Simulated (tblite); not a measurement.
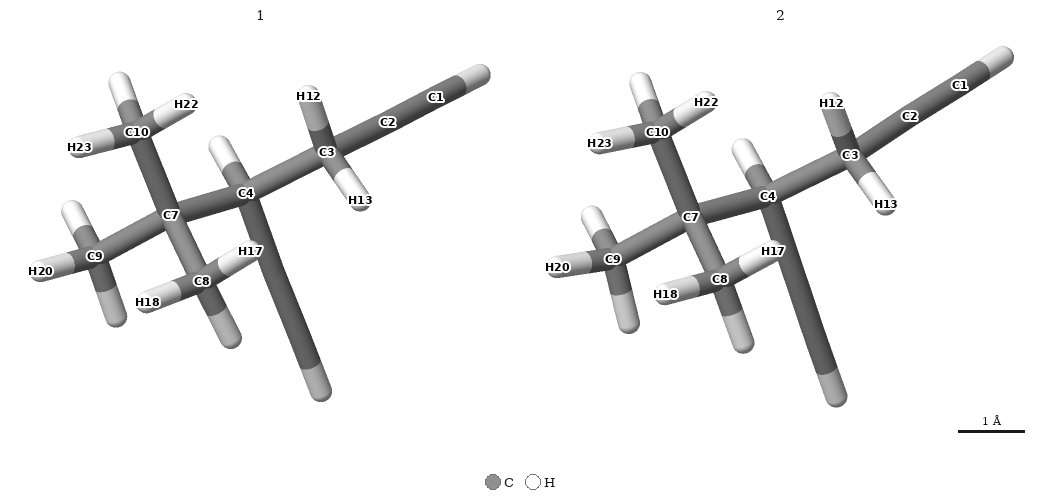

Two geometries of C10H14, drawn at one scale. One is the start of a relaxation, the other its converged end. A stick model, seen at a tilt.

All numbers below come from tblite 0.8.0, GFN2-xTB geometry optimisation, gas phase. 

> Which of the two is the end point?

Structure 1 is the relaxed one. The atom that moves furthest after the best rigid fit is an H atom (0.29 Å). Largest moves by element: H 0.29 Å, C 0.20 Å. Among the contacts that change: C–C 1.498 → 1.453 Å, C–C 1.470 → 1.449 Å, C–C 1.573 → 1.552 Å, C–C 1.546 → 1.533 Å. Among the angles between lasting bonds that change: H–C–H 106.3° → 108.9°, C–C–C 110.2° → 108.0°, H–C–H 106.3° → 108.4°. After 95 geometry steps the energy has fallen by 0.140 eV.

Time and hardware: the GFN2-xTB geometry optimisation behind this (24 atoms in its input) took 0.79 s on one thread of Arm Neoverse V1, with a peak memory of 0.18 GiB. The host was shared, so the time is rough.
